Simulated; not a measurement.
# BeS7: from a guess to a relaxed structure, part 3 of 4

Where does this trial cell of BeS7 go when cell and atoms are let free?

DFT PBE, scalar-relativistic, plane waves, PAW. Earlier steps stand in the parts before.

## Step 4: Final relaxation

The end of the coarse run is made exact in the group found at a tolerance of 0.06 Å and reduced to its primitive cell.

The input, input.yaml:

```yaml
crystal:
  lattice:
    - [5.7647200836, 0.0, 0.0]
    - [0.0, 5.7647200836, 0.0]
    - [0.0, 0.0, 10.5639554423]
  atoms:
    - { symbol: Be, position: [0.0, 0.0, 0.5] }
    - { symbol: S, position: [0.1921001081, 0.1921001081, 0.0] }
    - { symbol: S, position: [0.8078998919, 0.8078998919, 0.0] }
    - { symbol: S, position: [0.8078998919, 0.1921001081, 0.0] }
    - { symbol: S, position: [0.1921001081, 0.8078998919, 0.0] }
    - { symbol: S, position: [0.0, 0.0, 0.6767625035] }
    - { symbol: S, position: [0.0, 0.0, 0.3232374965] }
    - { symbol: S, position: [0.5, 0.5, 0.0] }
basis:
  ecutwfc: 420
kpoints:
  mp_grid: { grid: [8, 8, 4] }
hamiltonian:
  xc: pbe
scf:
  occupations: { method: gaussian, width: 0.1 }
output:
  forces: true
  stress: true
  eigenvalues: true
  write_density: true
  write_potential: true
  elf: true
  volumetric_format: npy
relax:
  adjacent_minimum: "off"
  f_tol: 0.01
  max_steps: 80
  cell: { stress_tol: 0.05 }
```

Command:

```sh
$ dft run input.yaml --threads 1 --pin off --max-ram 2560MiB --backend cpu --events-out ev --progress --plain --runs-dir out
```

The program printed:

```text
Warning: RAYON_NUM_THREADS=1 ignored (pool sized by the plan → 1); use --threads N
[... 9 set-up lines as earlier in the session ...]
Crystal: 8 atoms, lattice volume = 351.061 Å³
Basis set: ecut = 420 eV, 6903 PW (Γ), exchange–correlation on 80×80×144 points (8 copies of the dense FFT grid, shifted against one another)
Bands: 30, of which v1, the nominal top of the filled ones, is band 22 counted from 1 (21 counted from 0)
[... 1 set-up line as earlier in the session ...]
Space group: P4/mmm (ITA 123), of the structure as read, at distance tolerance 7.1e-5 Å
k-points: 45 of 256
[... 8 set-up lines as earlier in the session ...]
SCF iter   1: F=—  HF=-6401.658141 eV  |F-HF|=—  |Δ(HF+E_count)|=         —  Δρ=1.85e-2  dr2=7.52e0  ethr=1.77e-3  ⟨swp⟩=7.5  Hψ=6951  notcnv=0  defer=1
preconditioner: auto → LDOS  [metal: Δε(μ)=0.004 eV  Ē_g=8.434 eV  σ=0.100 eV  W_gap=0.02  n_scr=38 (ndim 8)  ℏωp=13.1 eV  f_vac=0.364  D(μ)=13.13/eV (n_scr^D=108)  β→1.0]
SCF iter   2: F=—  HF=-6401.233188 eV  |F-HF|=—  |Δ(HF+E_count)|=   4.25e-1  Δρ=5.72e-3  dr2=5.93e-1  ethr=1.77e-3  ⟨swp⟩=1.5  Hψ=1766  notcnv=0  defer=82
SCF iter   3: F=—  HF=-6401.206648 eV  |F-HF|=—  |Δ(HF+E_count)|=   2.65e-2  Δρ=2.60e-3  dr2=3.97e-2  ethr=1.35e-3  ⟨swp⟩=2.6  Hψ=1869  notcnv=0  defer=89
SCF iter   4: F=—  HF=-6401.198280 eV  |F-HF|=—  |Δ(HF+E_count)|=   8.37e-3  Δρ=6.35e-4  dr2=3.51e-3  ethr=9.03e-5  ⟨swp⟩=2.2  Hψ=2168  notcnv=0  defer=112
SCF iter   5: F=—  HF=-6401.198272 eV  |F-HF|=—  |Δ(HF+E_count)|=   7.87e-6  Δρ=3.46e-4  dr2=8.96e-4  ethr=7.97e-6  ⟨swp⟩=2.5  Hψ=2237  notcnv=0  defer=105
SCF iter   6: F=—  HF=-6401.198195 eV  |F-HF|=—  |Δ(HF+E_count)|=   7.64e-5  Δρ=1.11e-4  dr2=1.28e-4  ethr=2.04e-6  ⟨swp⟩=1.1  Hψ=1282  notcnv=0  defer=101
SCF iter   7: F=—  HF=-6401.198209 eV  |F-HF|=—  |Δ(HF+E_count)|=   1.35e-5  Δρ=5.92e-5  dr2=2.20e-5  ethr=2.90e-7  ⟨swp⟩=2.0  Hψ=1532  notcnv=0  defer=97
SCF iter   8: F=—  HF=-6401.198548 eV  |F-HF|=—  |Δ(HF+E_count)|=   3.39e-4  Δρ=2.41e-5  dr2=2.64e-6  ethr=4.99e-8  ⟨swp⟩=2.0  Hψ=1518  notcnv=0  defer=96
SCF iter   9: F=—  HF=-6401.198549 eV  |F-HF|=—  |Δ(HF+E_count)|=   5.95e-7  Δρ=1.09e-5  dr2=8.50e-7  ethr=6.00e-9  ⟨swp⟩=2.0  Hψ=1543  notcnv=0  defer=96
SCF iter  10: F=—  HF=-6401.198549 eV  |F-HF|=—  |Δ(HF+E_count)|=   6.56e-8  Δρ=3.69e-6  dr2=1.28e-7  ethr=1.93e-9  ⟨swp⟩=2.0  Hψ=1638  notcnv=0  defer=96
SCF iter  11: F=-6401.198549 eV  HF=-6401.198549 eV  |F-HF|=7.64e-10  |Δ(HF+E_count)|=  4.73e-11  Δρ=5.38e-7  dr2=1.80e-9  ethr=2.27e-10  ⟨swp⟩=15.5  Hψ=9415  notcnv=0
SCF 1 converged in 11 iterations: F = -6401.198549 eV  dr2 = 1.80e-9
relax step   1: F+E_penalty+E_count = -6401.19854861 eV  Δ(F+E_penalty+E_count) = +0.000e0 eV  max|allowed force component| = 8.787e-2 eV/Å  Δτ_max = 0.0000 Å  P = -0.124 GPa  Ω = 351.061 Å³  (11 SCF iters, dr2 threshold 1.00e-7 eV, accepted)
Crystal: 8 atoms, lattice volume = 352.972 Å³
Basis set: ecut = 420 eV, 6935 PW (Γ), exchange–correlation on 80×80×144 points (8 copies of the dense FFT grid, shifted against one another)
[... 2 set-up lines as earlier in the session ...]
iter 1 solved again at ethr=6.79e-5 eV; its pass at ethr=3.10e-3 eV (dr2=2.99e-2 eV) is discarded
SCF iter   1: F=—  HF=-6401.205819 eV  |F-HF|=—  |Δ(HF+E_count)|=         —  Δρ=1.29e-3  dr2=3.01e-2  ethr=6.79e-5  ⟨swp⟩=1.0  Hψ=6802  notcnv=0
preconditioner: auto → LDOS  [metal: Δε(μ)=0.002 eV  Ē_g=7.894 eV  σ=0.100 eV  W_gap=0.01  n_scr=38 (ndim 8)  ℏωp=12.8 eV  f_vac=0.365  D(μ)=22.20/eV (n_scr^D=222)  β→1.0]
SCF iter   2: F=—  HF=-6401.204468 eV  |F-HF|=—  |Δ(HF+E_count)|=   1.35e-3  Δρ=2.63e-4  dr2=2.89e-4  ethr=6.79e-5  ⟨swp⟩=1.0  Hψ=1350  notcnv=0
SCF iter   3: F=—  HF=-6401.204693 eV  |F-HF|=—  |Δ(HF+E_count)|=   2.25e-4  Δρ=1.66e-4  dr2=2.21e-4  ethr=6.56e-7  ⟨swp⟩=2.0  Hψ=2201  notcnv=0
SCF iter   4: F=—  HF=-6401.204680 eV  |F-HF|=—  |Δ(HF+E_count)|=   1.27e-5  Δρ=6.39e-5  dr2=2.31e-5  ethr=5.03e-7  ⟨swp⟩=2.0  Hψ=2180  notcnv=0
SCF iter   5: F=—  HF=-6401.204680 eV  |F-HF|=—  |Δ(HF+E_count)|=   1.80e-7  Δρ=3.43e-5  dr2=5.94e-6  ethr=5.24e-8  ⟨swp⟩=2.6  Hψ=2039  notcnv=0
SCF iter   6: F=—  HF=-6401.204681 eV  |F-HF|=—  |Δ(HF+E_count)|=   9.18e-7  Δρ=1.40e-5  dr2=9.07e-7  ethr=1.35e-8  ⟨swp⟩=2.2  Hψ=1902  notcnv=0
SCF iter   7: F=-6401.204681 eV  HF=-6401.204681 eV  |F-HF|=8.51e-8  |Δ(HF+E_count)|=   3.12e-7  Δρ=4.19e-6  dr2=1.40e-7  ethr=1.10e-9  ⟨swp⟩=10.4  Hψ=9932  notcnv=0
SCF 2 converged in 7 iterations: F = -6401.204681 eV  dr2 = 1.40e-7
relax step   2: F+E_penalty+E_count = -6401.20468130 eV  Δ(F+E_penalty+E_count) = -6.133e-3 eV  max|allowed force component| = 5.330e-2 eV/Å  Δτ_max = 0.0173 Å  P = -0.038 GPa  Ω = 352.972 Å³  energy of the carried Pulay correction = -3.170e-5 eV  (7 SCF iters, dr2 threshold 4.83e-7 eV, accepted)
Crystal: 8 atoms, lattice volume = 358.077 Å³
Basis set: ecut = 420 eV, 7089 PW (Γ), exchange–correlation on 80×80×144 points (8 copies of the dense FFT grid, shifted against one another)
iter 1 solved again at ethr=4.98e-4 eV; its pass at ethr=3.10e-3 eV (dr2=2.19e-1 eV) is discarded
SCF iter   1: F=—  HF=-6401.217667 eV  |F-HF|=—  |Δ(HF+E_count)|=         —  Δρ=3.22e-3  dr2=2.20e-1  ethr=4.98e-4  ⟨swp⟩=1.0  Hψ=6944  notcnv=0
preconditioner: auto → LDOS  [metal: Δε(μ)=0.000 eV  Ē_g=7.907 eV  σ=0.100 eV  W_gap=0.00  n_scr=38 (ndim 8)  ℏωp=12.7 eV  f_vac=0.367  D(μ)=23.01/eV (n_scr^D=238)  β→1.0]
SCF iter   2: F=—  HF=-6401.209271 eV  |F-HF|=—  |Δ(HF+E_count)|=   8.40e-3  Δρ=6.01e-4  dr2=1.77e-3  ethr=4.98e-4  ⟨swp⟩=1.0  Hψ=1350  notcnv=0
SCF iter   3: F=—  HF=-6401.209061 eV  |F-HF|=—  |Δ(HF+E_count)|=   2.10e-4  Δρ=3.52e-4  dr2=1.17e-3  ethr=4.02e-6  ⟨swp⟩=2.0  Hψ=2188  notcnv=0
SCF iter   4: F=—  HF=-6401.208991 eV  |F-HF|=—  |Δ(HF+E_count)|=   7.05e-5  Δρ=1.28e-4  dr2=1.06e-4  ethr=2.66e-6  ⟨swp⟩=1.9  Hψ=2108  notcnv=0
SCF iter   5: F=—  HF=-6401.209138 eV  |F-HF|=—  |Δ(HF+E_count)|=   1.47e-4  Δρ=6.99e-5  dr2=2.39e-5  ethr=2.41e-7  ⟨swp⟩=2.1  Hψ=2052  notcnv=0
SCF iter   6: F=—  HF=-6401.209140 eV  |F-HF|=—  |Δ(HF+E_count)|=   2.23e-6  Δρ=2.99e-5  dr2=4.78e-6  ethr=5.43e-8  ⟨swp⟩=2.1  Hψ=1832  notcnv=0
SCF iter   7: F=—  HF=-6401.209141 eV  |F-HF|=—  |Δ(HF+E_count)|=   1.55e-6  Δρ=1.15e-5  dr2=1.08e-6  ethr=1.09e-8  ⟨swp⟩=2.1  Hψ=1703  notcnv=0
SCF iter   8: F=-6401.209141 eV  HF=-6401.209141 eV  |F-HF|=6.67e-9  |Δ(HF+E_count)|=   3.74e-8  Δρ=2.79e-6  dr2=3.53e-8  ethr=4.04e-10  ⟨swp⟩=7.5  Hψ=9153  notcnv=0
the search or the solves at the SCF's close seem to have found levels that the self-consistency loop had missed (the run counts 1). By its estimate they hold under 1e-12 electrons; where the run keeps them, the occupations were computed again with them
SCF 3 converged in 8 iterations: F = -6401.209141 eV  dr2 = 3.53e-8
relax step   3: F+E_penalty+E_count = -6401.20914144 eV  Δ(F+E_penalty+E_count) = -4.460e-3 eV  max|allowed force component| = 3.316e-2 eV/Å  Δτ_max = 0.0331 Å  P = +0.067 GPa  Ω = 358.077 Å³  energy of the carried Pulay correction = -1.156e-4 eV  (8 SCF iters, dr2 threshold 1.78e-7 eV, accepted)
[... 11 lines left out ...]
relax step   4: F+E_penalty+E_count = -6401.20887361 eV  Δ(F+E_penalty+E_count) = +2.678e-4 eV  max|allowed force component| = 8.491e-2 eV/Å  Δτ_max = 0.0047 Å  P = +0.000 GPa  Ω = 358.574 Å³  energy of the carried Pulay correction = -1.237e-4 eV  (7 SCF iters, dr2 threshold 6.87e-8 eV, rejected (line search))
[... 15 lines left out ...]
relax step   5: F+E_penalty+E_count = -6401.20934502 eV  Δ(F+E_penalty+E_count) = -2.036e-4 eV  max|allowed force component| = 4.243e-3 eV/Å  Δτ_max = 0.0008 Å  P = +0.033 GPa  Ω = 358.646 Å³  energy of the carried Pulay correction = -1.248e-4 eV  (10 SCF iters, accepted)
[... 14 lines left out ...]
relax step   6: F+E_penalty+E_count = -6401.20963734 eV  Δ(F+E_penalty+E_count) = -2.923e-4 eV  max|allowed force component| = 1.153e-2 eV/Å  Δτ_max = 0.0077 Å  P = +0.005 GPa  Ω = 361.057 Å³  energy of the carried Pulay correction = -1.640e-4 eV  (9 SCF iters, accepted)
[... 11 lines left out ...]
relax step   7: F+E_penalty+E_count = -6401.20968015 eV  Δ(F+E_penalty+E_count) = -4.281e-5 eV  max|allowed force component| = 3.912e-3 eV/Å  Δτ_max = 0.0017 Å  P = +0.012 GPa  Ω = 361.576 Å³  energy of the carried Pulay correction = -1.723e-4 eV  (7 SCF iters, dr2 threshold 8.31e-9 eV, accepted)
Basis set: ecut = 420 eV, 7129 PW (Γ), exchange–correlation on 80×80×150 points (8 copies of the dense FFT grid, shifted against one another)
Initial wavefunctions: pseudopotential atomic-orbital guess (no wavefunctions were taken with the density)
iter 1 solved again at ethr=1.34e-6 eV; its pass at ethr=3.10e-3 eV (dr2=5.89e-4 eV) is discarded
SCF iter   1: F=—  HF=-6401.209842 eV  |F-HF|=—  |Δ(HF+E_count)|=         —  Δρ=1.28e-5  dr2=6.80e-8  ethr=1.34e-6  ⟨swp⟩=3.0  Hψ=10321  notcnv=0
eigensolver tolerance schedule: the retry pair's looser diagonalisation over-reported the residual by 8655.85 of it (diagonalisation noise at an unbounded share of the residual, at the tolerance the schedule requests for it); recorded, not acted on — ethr = c·dr2/N_el stays at c = 1.0e-1
preconditioner: auto → LDOS  [metal: Δε(μ)=0.002 eV  Ē_g=7.906 eV  σ=0.100 eV  W_gap=0.01  n_scr=38 (ndim 8)  ℏωp=12.7 eV  f_vac=0.370  D(μ)=22.42/eV (n_scr^D=222)  β→1.0]
SCF iter   2: F=—  HF=-6401.209934 eV  |F-HF|=—  |Δ(HF+E_count)|=   9.19e-5  Δρ=2.39e-6  dr2=2.36e-8  ethr=1.55e-10  ⟨swp⟩=3.1  Hψ=3215  notcnv=0
SCF iter   3: F=—  HF=-6401.209934 eV  |F-HF|=—  |Δ(HF+E_count)|=   1.71e-9  Δρ=7.14e-7  dr2=2.35e-9  ethr=5.36e-11  ⟨swp⟩=2.7  Hψ=2156  notcnv=0
SCF iter   4: F=—  HF=-6401.209934 eV  |F-HF|=—  |Δ(HF+E_count)|=   2.69e-9  Δρ=4.47e-7  dr2=1.02e-9  ethr=5.35e-12  ⟨swp⟩=2.0  Hψ=2028  notcnv=0
SCF iter   5: F=—  HF=-6401.209934 eV  |F-HF|=—  |Δ(HF+E_count)|=  3.64e-11  Δρ=2.23e-7  dr2=2.92e-10  ethr=2.31e-12  ⟨swp⟩=2.0  Hψ=1911  notcnv=0
SCF iter   6: F=-6401.209934 eV  HF=-6401.209934 eV  |F-HF|=1.46e-11  |Δ(HF+E_count)|=  4.82e-11  Δρ=6.40e-8  dr2=2.96e-11  ethr=1.00e-12  ⟨swp⟩=6.2  Hψ=7566  notcnv=0
SCF 8 converged in 6 iterations: F = -6401.209934 eV  dr2 = 2.96e-11
relax step   8: F+E_penalty+E_count = -6401.20993388 eV  Δ(F+E_penalty+E_count) = -2.537e-4 eV  max|allowed force component| = 3.915e-3 eV/Å  Δτ_max = 0.0000 Å  P = +0.014 GPa  Ω = 361.576 Å³  stress off target by 1.46e-2 GPa  SCF on the basis re-selected at this cell (its energy is not comparable with the rows above)  (6 SCF iters)
basis re-selected at this cell: Δ(F+E_penalty+E_count) = -2.537e-4 eV, ΔP = +0.001 GPa vs the last step (what re-selecting the basis moved, of the pressure what is left beyond the Pulay correction that the steps carried, after the strain that the cell walked since its last selection, with what the two solves' SCF thresholds leave and, on support functions, any second-order correction that the steps lacked; it is no measure of the basis error at this ecutwfc). The dense FFT grid was sized anew with the basis: this SCF ran on 40×40×75 points, the steps before it on 40×40×72, so part of this shift can come from that change (see relax.cell in the input reference). This SCF's stress stands 1.46e-2 GPa from its target on what of the cell is left free (relax.cell.stress_tol is 5.00e-2 GPa) and its largest allowed force component is 3.92e-3 eV/Å (relax.f_tol is 1.00e-2 eV/Å): within both
WARN: The input density's exchange-correlation potential varies sharply where the density is thin. Do not read a vacuum level from v_tot or v_xc, or from such a field of the output density. On a cell that repeats whose density bears no net charge and no dipole along the vacuum's axis use v_es (v_loc + v_h of the components); under efield.dipole_correction with no amplitude use v_es + v_field, which holds any external_charges[].barrier, or the levels of the report's work_function block, which leave it out; under a non-zero efield.amplitude the vacuum is tilted and has no level; on a cell that repeats and bears such a dipole with no correction it is tilted too, and efield.dipole_correction with no amplitude gives each side of its ramp a level where efield: is served; in a cell that repeats whose density bears a net charge (total_charge, or a fill off its count) it is curved and has none; of a slab under crystal.periodic whose density bears no net charge use v_es, which has a level on each side, short of where the two are joined; of another it falls or rises all the way out and has none; of a slab beside external_charges read slab_vacuum_level instead, which it has where they leave it neutral. The grid or the basis barely resolves most such structure, and the values can differ between equally converged runs; as a rule a tighter scf.convergence.dr2_threshold does not remove it. Where the density itself ripples (under the LDA too) a higher basis.ecutwfc lessens it. The files hold the spikes' plane waves up to the density's cutoff. Files: v_tot and the like, and their columns of v_z.tsv (output.write_potential); v_xc and the like, and their columns of v_comp_z.tsv (output.write_potential_components); where files of the output density stand in their place, no point of their own thin density is over the threshold below, and this is of outcome.potential() and, of a run that writes arrays (npy), the arrays of these names. Measured: with its Gaussian average of σ = 0.25 Å subtracted twice, the exchange-correlation potential is over 0.1 eV at 4478 of the grid points where the equally averaged density (valence and model cores) is under 1e-3 e/Å³, and 1.52 eV at the most among them, at an averaged density of 1.3e-4 e/Å³. See output.write_potential in the manual, Limitations
SCF converged after 6 iterations
Free energy (F): -6401.209934 eV
Harris-Foulkes:  -6401.209934 eV  (|F-HF|=1.46e-11)
Internal energy: -6401.097828 eV  (E = F + TS)
E sigma→0 (E₀):  -6401.153881 eV
Entropy (-TS):   -0.112106 eV (-14.013 meV/atom)
Fermi energy:    -1.443157 eV
--- Per-component energies (eV) ---
  E_band       = -313.273126
  E_kinetic    = 746.598921
  E_local      = -3071.831683  (includes V_loc(G=0)·N_el)
  E_nonlocal   = 210.308075
  E_hartree    = 1226.277422
  E_xc         = -686.487841
  E_vxc        = -614.892746  (∫ρ·V_xc dr)
  E_paw        = -4260.949204  (= ΣΔE_a)
  E_vpaw       = -36.010570  (= ΣTr[D̂ρ^β])
  E_aug_tail   = 0.000011  (compensation charges beyond the density's cutoff)
  E_ewald      = -565.013528
  E_smearing   = -0.112106  (= −TS)
  E_closure    = -0.000000  (closes the sum)
  Σ components = -6401.209934   (vs F -6401.209934, Δ=0.00e0)
--- Forces (eV/Å), atoms counted from 1 ---
  atom   1  Be     0.00000000     0.00000000     0.00000000
  atom   2  S      0.00120472     0.00120472     0.00000000
  atom   3  S     -0.00120472    -0.00120472     0.00000000
  atom   4  S     -0.00120472     0.00120472     0.00000000
  atom   5  S      0.00120472    -0.00120472     0.00000000
  atom   6  S      0.00000000     0.00000000     0.00391539
  atom   7  S      0.00000000     0.00000000    -0.00391539
  atom   8  S     -0.00000000    -0.00000000     0.00000000
  max |Σ_I F_I| component: 8.33e-17 eV/Å
--- Stress (GPa, compression-positive) ---
        0.014572       0.000000       0.000000
        0.000000       0.014572       0.000000
        0.000000       0.000000       0.012442
  P = ⅓ Tr σ = 0.0139 GPa (0.139 kbar)
--- Band table (eV; the first three rows and the last of 45) ---
  k-point 0: bands = ["-18.0251", "-14.8429", "-14.8429", "-13.9370", "-12.0892", "-12.0431", "-11.4493", "-8.0548", "-7.2358", "-7.2358", "-6.2330", "-6.0592", "-3.4943", "-3.4943", "-3.4768", "-2.9269", "-2.5407", "-2.0294", "-2.0294", "-1.3918", "-1.3918", "-1.2141", "-0.9132", "-0.9132", "0.8494", "0.8494", "1.7020", "1.9194", "3.0305", "4.0266"]
  k-point 1: bands = ["-18.0251", "-14.8429", "-14.8429", "-13.9370", "-12.0917", "-12.0405", "-11.4493", "-8.0548", "-7.2358", "-7.2358", "-6.2330", "-6.0634", "-3.4965", "-3.4965", "-3.4327", "-2.9263", "-2.5936", "-2.0092", "-2.0092", "-1.4146", "-1.4146", "-1.2141", "-0.9128", "-0.9128", "0.8494", "0.8494", "1.7020", "1.9194", "3.1873", "4.0280"]
  k-point 2: bands = ["-18.0251", "-14.8429", "-14.8429", "-13.9370", "-12.0940", "-12.0381", "-11.4493", "-8.0548", "-7.2358", "-7.2358", "-6.2330", "-6.0676", "-3.4986", "-3.4986", "-3.3830", "-2.9252", "-2.6525", "-1.9874", "-1.9874", "-1.4388", "-1.4388", "-1.2141", "-0.9125", "-0.9125", "0.8494", "0.8494", "1.7020", "1.9194", "3.4917", "3.8031"]
  k-point 44: bands = ["-17.7216", "-15.0269", "-15.0269", "-14.8568", "-12.0863", "-12.0327", "-10.1422", "-7.1963", "-6.8287", "-6.6230", "-6.6230", "-5.6439", "-3.7065", "-3.6921", "-3.6921", "-3.2877", "-2.9078", "-2.7909", "-2.7909", "-2.0935", "-2.0935", "-1.5283", "-1.5283", "-0.4468", "-0.2963", "1.0862", "1.0862", "2.3178", "4.3375", "4.3375"]
--- Relaxed structure (7 steps of the walk, 6 accepted, 1 SCFs on fresh bases) ---
  F+E_penalty+E_count = -6401.20993388 eV   max|allowed force component| = 3.915e-3 eV/Å   (the final SCF, on the basis selected at the relaxed cell)
  cell:  # Å, volume = 361.5755 Å³
    - [5.753563782480047, 7.869147958114621e-35, 0.0]
    - [7.869147958114621e-35, 5.753563782480047, 0.0]
    - [0.0, 0.0, 10.922577798420708]
  atoms:
    - { symbol: Be, position: [-1.9983013772744143e-20, -2.3509427967914776e-21, 0.49999999999999994] }
    - { symbol: S, position: [0.19100739635832906, 0.19100739635832906, -8.338867670883306e-20] }
    - { symbol: S, position: [0.8089926036416707, 0.8089926036416707, -8.338867670883306e-20] }
    - { symbol: S, position: [0.8089926036416707, 0.19100739635832906, -8.338867670883306e-20] }
    - { symbol: S, position: [0.19100739635832906, 0.8089926036416707, -8.338867670883306e-20] }
    - { symbol: S, position: [-1.9983013772743602e-20, -2.350942796793198e-21, 0.6711790629578144] }
    - { symbol: S, position: [-1.9983013772744535e-20, -2.350942796794284e-21, 0.3288209370421854] }
    - { symbol: S, position: [0.5, 0.5, -8.338867670883306e-20] }
```

Run time: 3.1 min. Hardware: 1 thread of AMD EPYC 7B13 (Zen 3), shared host; peak memory 0.78 GiB.

The steps of the relaxation:

```csv
step,E - E(step 1) (eV/cell),largest force component (eV/Å),pressure (GPa),volume (Å³)
1,0.0000,0.0879,-0.12,351.06
2,-0.0061,0.0533,-0.04,352.97
3,-0.0106,0.0332,0.07,358.08
4,-0.0103,0.0849,0.00,358.57
5,-0.0108,0.0042,0.03,358.65
6,-0.0111,0.0115,0.00,361.06
7,-0.0111,0.0039,0.01,361.58
8,-0.0114,0.0039,0.01,361.58
```

Step 1 is the start. Step 8 repeats the geometry before it on a plane-wave basis chosen anew for that cell, so its energy need not be comparable with the rows above. Step 4 was tried and not accepted.

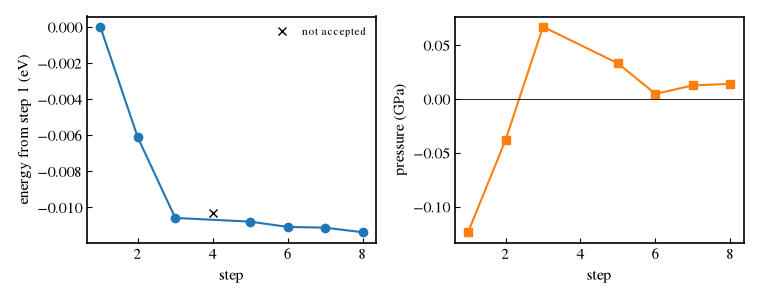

Energy and pressure along the relaxation.

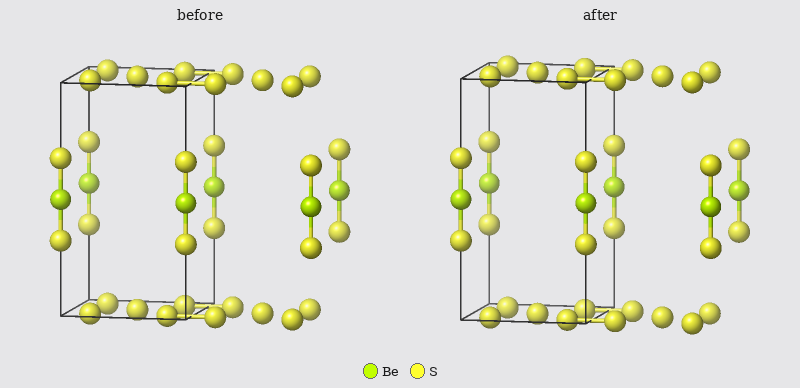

The structure before (left) and after (right) the relaxation, drawn at the same scale.

|  | before | after | change |
| --- | --- | --- | --- |
| a (Å) | 5.765 | 5.754 | -0.2 % |
| b (Å) | 5.765 | 5.754 | -0.2 % |
| c (Å) | 10.564 | 10.923 | +3.4 % |
| volume (Å³/atom) | 43.88 | 45.20 | +3.0 % |
| shortest distance (Å) | 1.867 | 1.870 | +0.1 % |
| space group (0.01 Å) | P4/mmm | P4/mmm | same |

Forces and stress were held to the start's 16 operations: a distortion of lower symmetry was not tested.

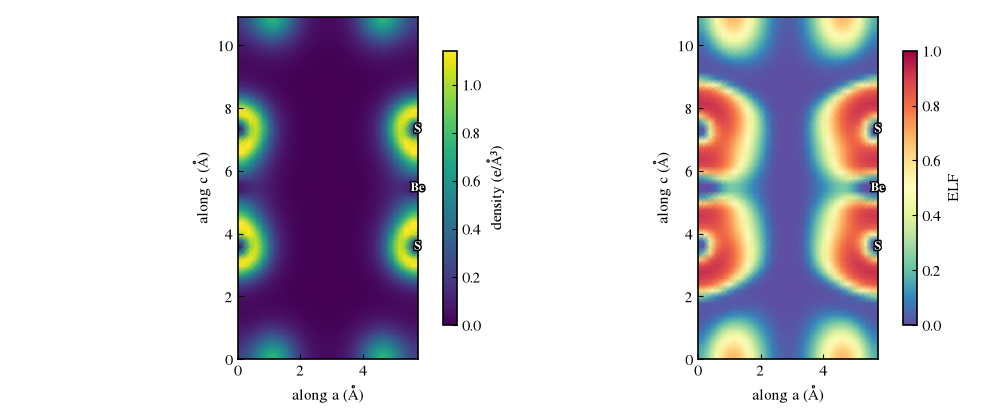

Density (left) and ELF (right) in a lattice plane of the grid's cell (edges 5.75 and 10.92 Å, at 1.000 of the third edge), which holds Be and S. Only atoms in the plane are labelled; the density scale stops at 1.14 e/Å³. Both are smooth fields of the valence electrons: close to the nuclei they are not physical.

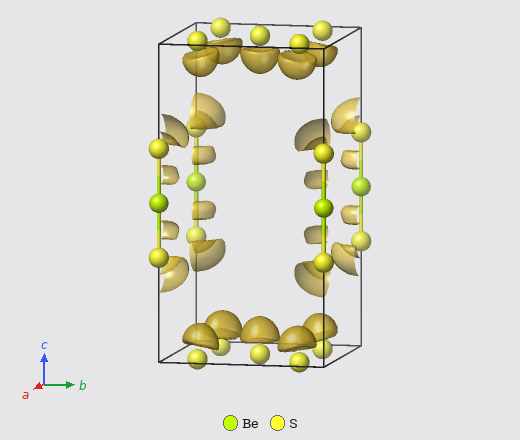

Surface of ELF = 0.85, drawn in one cell.

Outside the cores ELF peaks at 0.93 beside S, off the lines to its neighbours, 0.8 Å from S; 0.91 on the Be–S line, 0.9 Å from Be.

[end of part 3 of 4]
